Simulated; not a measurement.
# Ni/C/FeNi, plane by plane

A film of C between Ni and FeNi, with empty space beyond the electrodes. The atoms were relaxed with PBE.

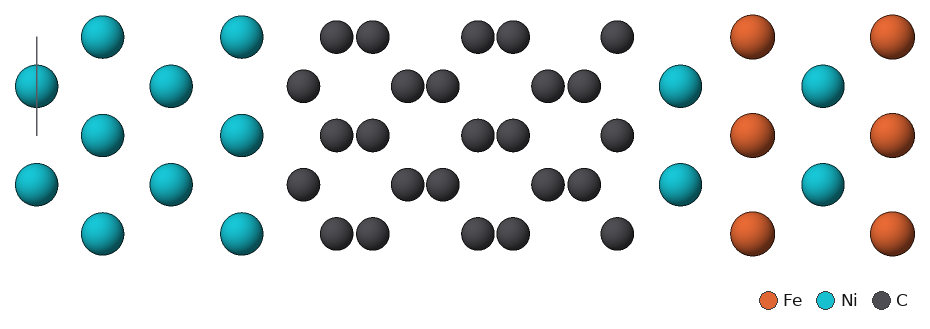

Left to right the picture shows four planes of Ni, ten planes that each hold C, and four planes of FeNi. From its first to its last plane the C film measures 7.99 Å. Next to it the electrodes' nearest planes stand 1.57 Å away on the left and 1.61 Å on the right. To share one net in the plane, the materials are stretched (+) or compressed (−) along the interface: Ni by +0.7 %, C by −0.7 % and FeNi by −0.4 %.

| plane | atoms | distance to the next (Å) |
| --- | --- | --- |
| 1 | 1 Ni | 1.68 |
| 2 | 1 Ni | 1.75 |
| 3 | 1 Ni | 1.80 |
| 4 | 1 Ni | 1.57 |
| 5 | 1 C | 0.84 |
| 6 | 1 C | 0.92 |
| 7 | 1 C | 0.89 |
| 8 | 1 C | 0.90 |
| 9 | 1 C | 0.89 |
| 10 | 1 C | 0.90 |
| 11 | 1 C | 0.89 |
| 12 | 1 C | 0.92 |
| 13 | 1 C | 0.84 |
| 14 | 1 C | 1.61 |
| 15 | 1 Ni | 1.84 |
| 16 | 1 Fe | 1.79 |
| 17 | 1 Ni | 1.77 |
| 18 | 1 Fe |  |

Measured cost: 3 min on 4 threads of AMD EPYC 9R14 (Zen 4), shared host (relaxation of atoms, PBE, spin-polarised, FeNi3C5, 18 atoms, k-mesh 10×10×1, cutoff 420 eV).
